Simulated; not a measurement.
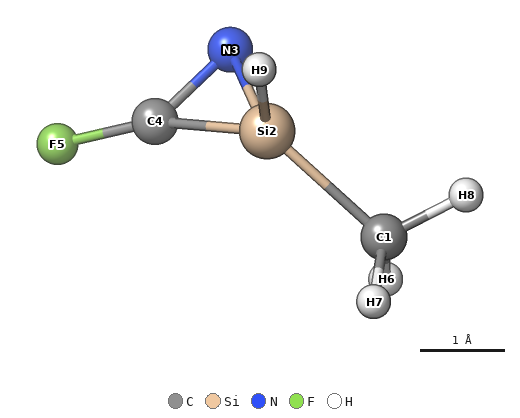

The input geometry (ball-and-stick view, seen at a tilt; atoms are numbered from 1 in the order of the input). Bond lengths as drawn: C–F 1.34 Å, C–H 1.11 Å, C–N 1.28 Å, C–Si 1.80 to 1.88 Å, H–Si 1.50 Å and N–Si 1.86 Å.

## C2H4FNSi: nudged elastic band

C2H4FNSi, SMILES C[SiH]1N=C1F, computed with RKS revPBE/def2-SVP.

One setting was made poor on purpose. It belongs to a series of runs on one base structure; here: band between the two ends. Figures and captions count atoms from 1; the log counts them from 0 in places.

Input
```yaml
crystal:
  periodic: [false, false, false]
  atoms:
    - { symbol: C, position_ang: [-1.333899, -0.479681, -0.248966] }
    - { symbol: Si, position_ang: [0.231073, 0.129833, 0.594229] }
    - { symbol: "N", position_ang: [1.884249, -0.513177, 0.033147] }
    - { symbol: C, position_ang: [1.695643, 0.714929, -0.275618] }
    - { symbol: F, position_ang: [2.510561, 1.550673, -0.93114] }
    - { symbol: H, position_ang: [-1.156265, -0.647986, -1.329291] }
    - { symbol: H, position_ang: [-2.156579, 0.256195, -0.132926] }
    - { symbol: H, position_ang: [-1.66715, -1.434833, 0.209243] }
    - { symbol: H, position_ang: [0.080968, 0.377749, 2.064123] }
basis:
  gaussian: { orbitals: def2-SVP }
hamiltonian:
  xc: revpbe
neb:
  order_check: false
  images: 9
  f_tol: 0.05
  max_iterations: 60
  initial_path: idpp
  spring: 50.0
  final_atoms:
    - { symbol: C, position_ang: [-1.34094716, -0.46411232, -0.23342475] }
    - { symbol: Si, position_ang: [0.30826006, -0.06538127, 0.5744774] }
    - { symbol: "N", position_ang: [1.88454887, -0.35923149, -0.3691776] }
    - { symbol: C, position_ang: [1.62122943, 0.8839034, -0.21206364] }
    - { symbol: F, position_ang: [2.31313978, 1.94901823, -0.63545803] }
    - { symbol: H, position_ang: [-1.5889931, -1.53708348, -0.08842244] }
    - { symbol: H, position_ang: [-1.30459091, -0.25253822, -1.32035179] }
    - { symbol: H, position_ang: [-2.15749467, 0.13610581, 0.21980027] }
    - { symbol: H, position_ang: [0.35344869, -0.33697866, 2.04742158] }
```

Machine: 2 threads of AMD EPYC (Zen 5), 128 GiB of memory available, shared host.

Command:
```bash
dft run input.yaml --threads 2 --pin off --max-ram 3072MiB --backend cpu --events-out ev --progress --plain --runs-dir out
```

The program's output
```
Engine: dft, x86_64-unknown-linux-gnu
Functional definition: revPBE
  parameter kappa = 1.245
  parameter beta = 0.06672455060314922
  exchange = pbe_x(kappa = kappa, mu = beta*pi^2/3)
  correlation = pbe_c(beta = beta)
1064 factors; their error is unknown
mean field evaluation 1: about -14200.4479 eV, gradient 6.9e1 eV
mean field evaluation 2: about -14150.7978 eV, gradient 1.4e2 eV
mean field evaluation 4: about -14211.2952 eV, gradient 1.3e1 eV
mean field evaluation 8: about -14211.6948 eV, gradient 1.0e-1 eV
mean field evaluation 16: about -14211.6188 eV, gradient 1.6e-3 eV
mean field -14211.61876775 eV, -522.2673567337 hartree, gradient 7.6e-5 eV, S^2 0.000000; 0 other end points of the search recorded, 0 dependent functions left out
the calculation of the forces begins
reference -14211.61880514 eV, -522.2673581076 hartree; 23, 23 occupied and 71, 71 virtual orbitals, 1064 factors
1064 factors; their error is unknown
mean field evaluation 32: about -14211.6188 eV, gradient 3.0e-2 eV
mean field -14211.61880549 eV, -522.2673581205 hartree, gradient 1.9e-5 eV, S^2 0.000000; 0 other end points of the search recorded, 0 dependent functions left out
[... from here on the field's lines of each further geometry are left out, up to the last ...]
NEB iter   1: max|band force component| = 2.611e-1 eV/Å  barrier→ = 0.0434 eV  barrier← = 0.0434 eV  CI = image 5  Δτ_max = 0.0338 Å  (321 SCF iters)
NEB iter   2: max|band force component| = 1.238e-1 eV/Å  barrier→ = 0.0359 eV  barrier← = 0.0359 eV  CI = image 5  Δτ_max = 0.0197 Å  (277 SCF iters)
the calculation of the forces begins
reference -14211.61529898 eV, -522.2672292588 hartree; 23, 23 occupied and 71, 71 virtual orbitals, 1064 factors
1064 factors; their error is unknown
mean field -14211.58406124 eV, -522.2660812931 hartree, gradient 2.6e-5 eV, S^2 0.000000; 1 other end points of the search recorded, 0 dependent functions left out
the calculation of the forces begins
reference -14211.58409914 eV, -522.2660826857 hartree; 23, 23 occupied and 71, 71 virtual orbitals, 1064 factors
NEB iter   3: max|band force component| = 3.906e-2 eV/Å  barrier→ = 0.0347 eV  barrier← = 0.0347 eV  CI = image 5  Δτ_max = 0.0000 Å  (549 SCF iters)
```

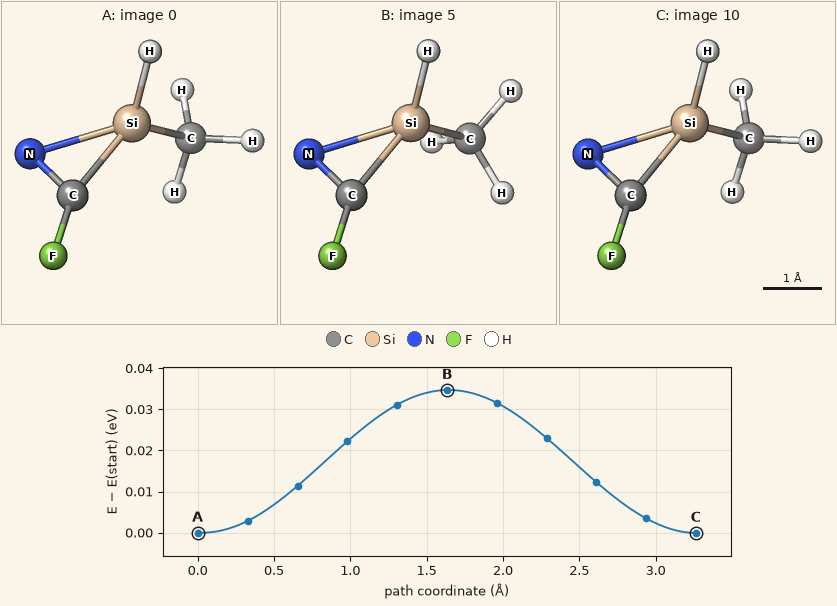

Images of the last band (counted from 0; ball-and-stick, seen at a tilt) above the energy along the path; the line is a cubic interpolation that uses the forces. The highest image is number 5, 0.035 eV above the start and 0.035 eV above the end (the climbing image); start and end have the same energy. The path is 3.26 Å long. The band converged in 3 iterations.

```
Total energy: -14211.58409914 eV, -522.2660826857 hartree
Atom 0 at    -1.301915    -0.570955    -0.236783 Å, force     0.005361     0.008049    -0.003737 eV/Å
Atom 1 at     0.313318    -0.049540     0.582835 Å, force     0.036512     0.006183    -0.014396 eV/Å
Atom 2 at     1.901516    -0.193343    -0.380805 Å, force    -0.026007     0.003686     0.012817 eV/Å
Atom 3 at     1.538899     1.019809    -0.192361 Å, force     0.004010     0.000058    -0.004821 eV/Å
Atom 4 at     2.132113     2.147880    -0.604193 Å, force    -0.003649    -0.004083     0.002327 eV/Å
Atom 5 at    -1.093965    -1.309913    -1.038249 Å, force     0.000980    -0.008155     0.002516 eV/Å
Atom 6 at    -1.819077     0.293411    -0.699889 Å, force    -0.005403     0.001480     0.004965 eV/Å
Atom 7 at    -1.983497    -1.033958     0.504714 Å, force    -0.012721    -0.005531    -0.007948 eV/Å
Atom 8 at     0.401209    -0.349690     2.047531 Å, force     0.000917    -0.001688     0.008278 eV/Å
Dipole moment:    -0.626118    -0.093820     0.174316 e Å
this run last wrote the band of iteration 3 to [file]
```

The last band as extended XYZ (Å, eV, eV/Å)
```
9
Properties=species:S:1:pos:R:3:forces:R:3 image=0 energy=-14211.61877
C    -1.3339   -0.4797   -0.2490    0.0020   0.0006   0.0005
Si    0.2311    0.1298    0.5942    0.0041   0.0002   0.0024
N     1.8842   -0.5132    0.0331    0.0019  -0.0052  -0.0014
C     1.6956    0.7149   -0.2756   -0.0048   0.0028  -0.0006
F     2.5106    1.5507   -0.9311    0.0016   0.0018  -0.0034
H    -1.1563   -0.6480   -1.3293    0.0010  -0.0006  -0.0001
H    -2.1566    0.2562   -0.1329    0.0002   0.0009  -0.0008
H    -1.6671   -1.4348    0.2092   -0.0014   0.0001  -0.0006
H     0.0810    0.3777    2.0641   -0.0046  -0.0004   0.0039
9
Properties=species:S:1:pos:R:3:forces:R:3 image=1 energy=-14211.61592
C    -1.3272   -0.4981   -0.2453   -0.0003  -0.0027   0.0051
Si    0.2459    0.0884    0.5994    0.0151   0.0003  -0.0005
N     1.9003   -0.4645   -0.0516   -0.0062   0.0001   0.0051
C     1.6659    0.7753   -0.2690   -0.0026   0.0045   0.0015
F     2.4350    1.6799   -0.8881    0.0034  -0.0068  -0.0043
H    -1.1185   -0.7846   -1.2950   -0.0008   0.0077  -0.0029
H    -2.0976    0.3009   -0.2437   -0.0063  -0.0023   0.0065
H    -1.7474   -1.3754    0.2897    0.0009  -0.0073  -0.0105
H     0.1322    0.2319    2.0864   -0.0034   0.0065   0.0001
9
Properties=species:S:1:pos:R:3:forces:R:3 image=2 energy=-14211.60739
C    -1.3217   -0.5168   -0.2421   -0.0001  -0.0005   0.0064
Si    0.2617    0.0497    0.6003    0.0280   0.0016  -0.0042
N     1.9106   -0.4081   -0.1361   -0.0141   0.0000   0.0104
C     1.6358    0.8366   -0.2570   -0.0041   0.0041   0.0019
F     2.3599    1.8051   -0.8324    0.0036  -0.0105  -0.0068
H    -1.0956   -0.9219   -1.2486    0.0004   0.0104  -0.0070
H    -2.0333    0.3268   -0.3580   -0.0108  -0.0013   0.0126
H    -1.8207   -1.3036    0.3603    0.0024  -0.0146  -0.0163
H     0.1919    0.0859    2.0964   -0.0055   0.0109   0.0030
9
Properties=species:S:1:pos:R:3:forces:R:3 image=3 energy=-14211.59653
C    -1.3160   -0.5349   -0.2396   -0.0002   0.0049   0.0017
Si    0.2783    0.0140    0.5981    0.0357   0.0033  -0.0081
N     1.9140   -0.3441   -0.2201   -0.0210   0.0004   0.0136
C     1.6048    0.8982   -0.2398   -0.0027   0.0014   0.0008
F     2.2844    1.9253   -0.7660    0.0015  -0.0104  -0.0066
H    -1.0849   -1.0566   -1.1902    0.0018   0.0084  -0.0064
H    -1.9648    0.3342   -0.4736   -0.0104  -0.0009   0.0147
H    -1.8849   -1.2215    0.4199    0.0004  -0.0178  -0.0162
H     0.2577   -0.0609    2.0940   -0.0050   0.0105   0.0066
9
Properties=species:S:1:pos:R:3:forces:R:3 image=4 energy=-14211.58759
C    -1.3095   -0.5530   -0.2377    0.0020   0.0093  -0.0021
Si    0.2956   -0.0189    0.5924    0.0383   0.0050  -0.0109
N     1.9106   -0.2722   -0.3024   -0.0248   0.0023   0.0141
C     1.5725    0.9597   -0.2181    0.0012  -0.0004  -0.0021
F     2.2084    2.0400   -0.6898   -0.0015  -0.0078  -0.0034
H    -1.0849   -1.1867   -1.1199    0.0029   0.0002  -0.0042
H    -1.8931    0.3226   -0.5881   -0.0092   0.0015   0.0114
H    -1.9391   -1.1311    0.4684   -0.0064  -0.0155  -0.0116
H     0.3281   -0.2067    2.0780   -0.0026   0.0054   0.0088
9
Properties=species:S:1:pos:R:3:forces:R:3 image=5 energy=-14211.58406
C    -1.3019   -0.5710   -0.2368    0.0054   0.0080  -0.0037
Si    0.3133   -0.0495    0.5828    0.0365   0.0062  -0.0144
N     1.9015   -0.1933   -0.3808   -0.0260   0.0037   0.0128
C     1.5389    1.0198   -0.1924    0.0040   0.0001  -0.0048
F     2.1321    2.1479   -0.6042   -0.0036  -0.0041   0.0023
H    -1.0940   -1.3099   -1.0382    0.0010  -0.0082   0.0025
H    -1.8191    0.2934   -0.6999   -0.0054   0.0015   0.0050
H    -1.9835   -1.0340    0.5047   -0.0127  -0.0055  -0.0079
H     0.4012   -0.3497    2.0475    0.0009  -0.0017   0.0083
9
Properties=species:S:1:pos:R:3:forces:R:3 image=6 energy=-14211.58720
C    -1.2937   -0.5897   -0.2376    0.0056   0.0063  -0.0026
Si    0.3314   -0.0781    0.5671    0.0348   0.0067  -0.0136
N     1.8893   -0.1085   -0.4533   -0.0260   0.0050   0.0107
C     1.5054    1.0777   -0.1633    0.0046   0.0019  -0.0060
F     2.0587    2.2478   -0.5075   -0.0060  -0.0019   0.0062
H    -1.1133   -1.4247   -0.9467   -0.0009  -0.0144   0.0081
H    -1.7464    0.2463   -0.8069    0.0005   0.0002  -0.0032
H    -2.0172   -0.9319    0.5294   -0.0170   0.0053  -0.0054
H     0.4745   -0.4853    2.0014    0.0044  -0.0091   0.0057
9
Properties=species:S:1:pos:R:3:forces:R:3 image=7 energy=-14211.59576
C    -1.2843   -0.6087   -0.2395    0.0026   0.0034   0.0015
Si    0.3506   -0.1063    0.5476    0.0320   0.0068  -0.0119
N     1.8745   -0.0195   -0.5186   -0.0240   0.0043   0.0082
C     1.4704    1.1318   -0.1314    0.0034   0.0037  -0.0057
F     1.9839    2.3380   -0.4047   -0.0065  -0.0004   0.0091
H    -1.1406   -1.5281   -0.8457   -0.0038  -0.0148   0.0124
H    -1.6728    0.1843   -0.9084    0.0051  -0.0041  -0.0084
H    -2.0423   -0.8243    0.5406   -0.0150   0.0138  -0.0070
H     0.5492   -0.6135    1.9430    0.0062  -0.0127   0.0017
9
Properties=species:S:1:pos:R:3:forces:R:3 image=8 energy=-14211.60647
C    -1.2738   -0.6280   -0.2421   -0.0007   0.0024   0.0068
Si    0.3712   -0.1345    0.5245    0.0258   0.0053  -0.0074
N     1.8572    0.0721   -0.5770   -0.0180   0.0039   0.0057
C     1.4341    1.1811   -0.0975    0.0030   0.0041  -0.0053
F     1.9074    2.4176   -0.2975   -0.0054   0.0001   0.0092
H    -1.1756   -1.6177   -0.7365   -0.0051  -0.0133   0.0113
H    -1.5999    0.1078   -1.0030    0.0058  -0.0054  -0.0106
H    -2.0582   -0.7121    0.5377   -0.0109   0.0147  -0.0079
H     0.6261   -0.7327    1.8741    0.0056  -0.0118  -0.0018
9
Properties=species:S:1:pos:R:3:forces:R:3 image=9 energy=-14211.61526
C    -1.2626   -0.6474   -0.2451   -0.0029   0.0020   0.0048
Si    0.3937   -0.1625    0.4989    0.0140   0.0017  -0.0023
N     1.8373    0.1653   -0.6282   -0.0090   0.0029   0.0030
C     1.3968    1.2252   -0.0611    0.0024   0.0030  -0.0040
F     1.8289    2.4862   -0.1869   -0.0029   0.0003   0.0059
H    -1.2174   -1.6915   -0.6214   -0.0042  -0.0063   0.0073
H    -1.5289    0.0181   -1.0895    0.0046  -0.0057  -0.0060
H    -2.0653   -0.5970    0.5194   -0.0055   0.0089  -0.0061
H     0.7061   -0.8428    1.7968    0.0035  -0.0068  -0.0025
9
Properties=species:S:1:pos:R:3:forces:R:3 image=10 energy=-14211.61881
C    -1.2988   -0.5825   -0.2095   -0.0059  -0.0039  -0.0016
Si    0.3666   -0.1237    0.5306   -0.0010   0.0041   0.0020
N     1.8684   -0.0578   -0.5655    0.0025  -0.0016  -0.0005
C     1.4874    1.0991   -0.1709   -0.0052   0.0020   0.0020
F     2.0157    2.2975   -0.4490    0.0025  -0.0007  -0.0016
H    -1.4135   -1.6869   -0.2392   -0.0004   0.0077   0.0002
H    -1.3893   -0.1889   -1.2412    0.0008  -0.0026   0.0062
H    -2.1290   -0.1725    0.4030    0.0063  -0.0028  -0.0048
H     0.5811   -0.6305    1.9244    0.0005  -0.0024  -0.0018
```

Results in brief

- outcome: converged
- highest image above the start: 0.035 eV
- highest image above the end: 0.035 eV
- wall time: 18 s (CPU time 34 s)
- peak memory: 0.15 GiB

Notes

A deliberately poor setting: spring. Whether the highest image is a saddle point, and of what order, was not checked.
